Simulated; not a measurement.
# States layer by layer in Sc/Hf(0001)

The density of states of Sc/Hf(0001), projected onto the atoms of each layer (RPBE, 6 × 6 k-points in the plane). Symbols along the top name the layers, the dashed line is the Fermi level. The brightest or darkest 1 % of values share one colour.

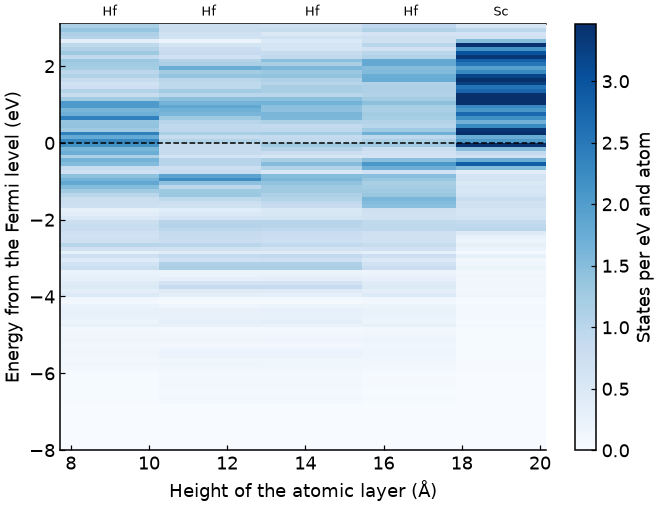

Within 1 eV of the Fermi level the Sc layer at 19.0 Å has the most states, 1.96 per eV and atom, and the Hf layers at 11.5, 14.2 and 16.7 Å the fewest, 1.16. There is one Sc atom to 17.7 Å² of surface. Sc sits on the upper face alone, at bridge sites; whether it would rather sit elsewhere isn't told here. The lower face is bare. Only some of the empty bands were computed, so the map stops below the last of them and may lack states near its top. Spin–orbit coupling is left out.

Run time: 23 min on 4 threads of Arm Neoverse V2, shared host (relaxation of atoms and DOS, RPBE, Hf8Sc, 18 atoms, k-mesh 6×6×1, cutoff 420 eV).
